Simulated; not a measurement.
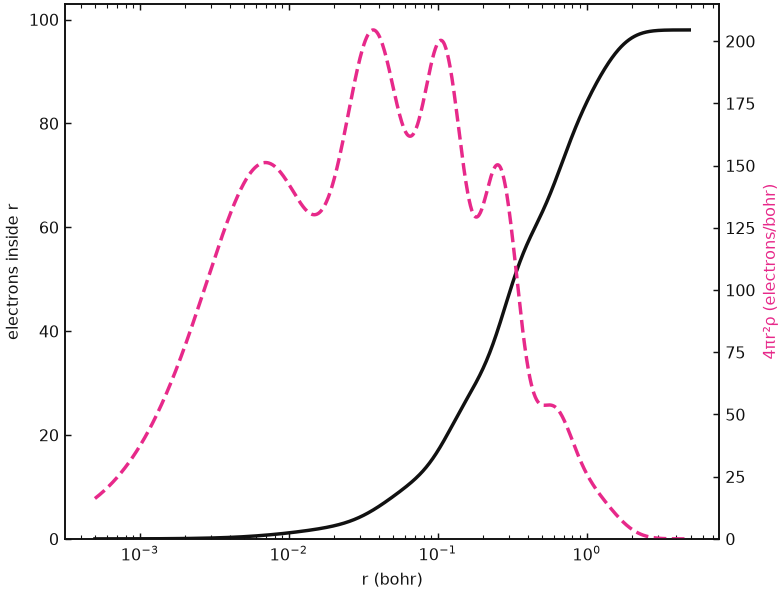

The Md³⁺ ion; electrons: [Rn] 5f12 (high spin). Level of theory: scalar-relativistic Kohn-Sham, PBE, spin-polarised, spherical densities, point nucleus. Computed with the in-house radial solver.

```
Z 101
configuration [Rn] 5f12
relativity scalar-relativistic
functional pbe,pbe
spin polarised
nucleus point
c 137.035999084
```

The plot shows the number of electrons inside radius r (solid) and the radial density 4πr²ρ (dashed).

Q: Read the plot.

Answer: The count levels off at 98 electrons. Half of them lie within 0.315 bohr, 90 % within 1.18 bohr and 99 % within 2.18 bohr. The radial density has minima at 0.0148, 0.0649, 0.181 and 0.519 bohr, where the count stands at 1.8, 10.7, 30.2 and 63.9; these part the shells that the density resolves.

The run behind this needed 0.39 s of wall time on one thread (processor not recorded).
